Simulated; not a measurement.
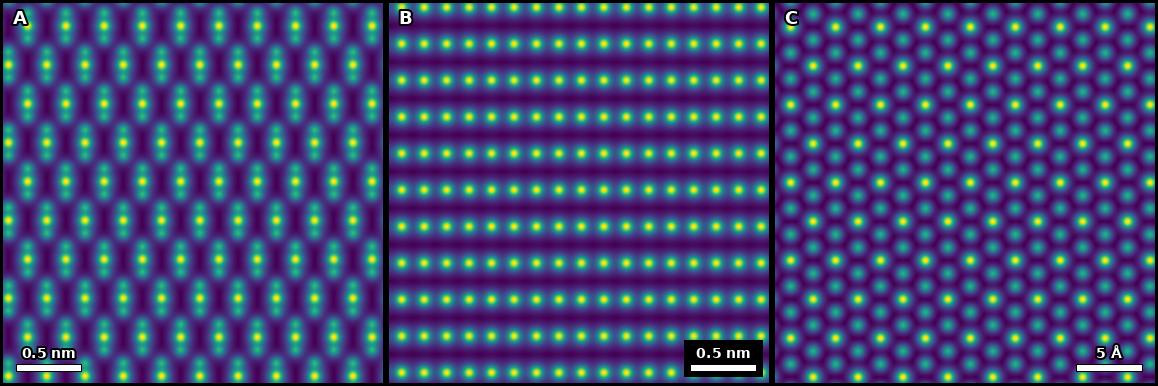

Three views of Tb (P6_3/mmc, No. 194) along different zone axes. Simulated as the projected potential of neutral atoms (B = 0.5 Å²) blurred by a 0.50 Å probe, the thin-sample limit of integrated differential phase contrast. The display is stretched by a gamma of 0.65; percentages refer to the linear signal. Atomic positions: the geometry relaxed at fixed volume with the program, DFT PBE, scalar-relativistic, plane waves, PAW; the starting structure was generated, so it need not be a known form of this composition.

```cif
data_structure
_symmetry_space_group_name_H-M 'P6_3/mmc'
_symmetry_Int_Tables_number 194
_cell_length_a 3.5636
_cell_length_b 3.5636
_cell_length_c 11.5937
_cell_angle_alpha 90.000
_cell_angle_beta 90.000
_cell_angle_gamma 120.000
_cell_volume 127.50
loop_
_atom_site_label
_atom_site_type_symbol
_atom_site_symmetry_multiplicity
_atom_site_Wyckoff_symbol
_atom_site_fract_x
_atom_site_fract_y
_atom_site_fract_z
_atom_site_occupancy
Tb1 Tb 2 a 0.00000 0.00000 0.00000 1
Tb2 Tb 2 c 0.33333 0.66667 0.25000 1
```

Question: Match the panels to the zone axes [001], [201] and [210].

Answer: A is [201]: projected cell 3.04 × 3.44 Å, 116°, plane group c2mm. B is [210]: projected cell 1.78 × 2.90 Å, 90°, plane group p2mm. C is [001]: projected cell 3.56 × 3.56 Å, 120°, plane group p6mm.

Run time: the PBE fixed-volume relaxation behind this (4 atoms in its input) took 2.4 min of wall time on 2 threads (processor not recorded). The program was a development build.
